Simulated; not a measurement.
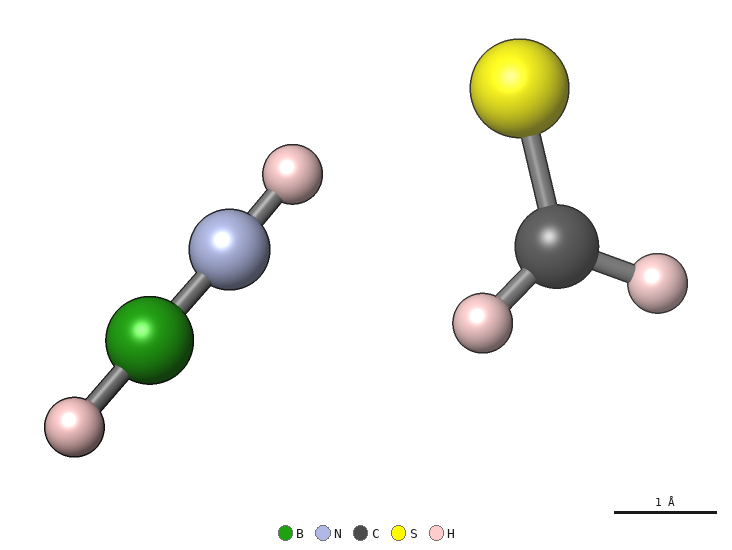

Rendered structure (ball-and-stick style).

The computed structure is the end point of a PBE0-D4/def2-TZVP optimisation. No frequency run is at hand to confirm it as a minimum.

What does the picture show?

Formula CH4BNS. Judged by distances it falls into 2 fragments: BH2N, CH2S. This geometry has Cs symmetry. All atoms lie on one plane. Coordination: 1 B linear; 1 N linear; 1 C trigonal planar.

Cost: the PBE0-D4/def2-TZVP run behind this (8 atoms in its input) needed 35 s of wall time on 2 threads of Arm Neoverse V1. The host was shared, and the program was a development build.
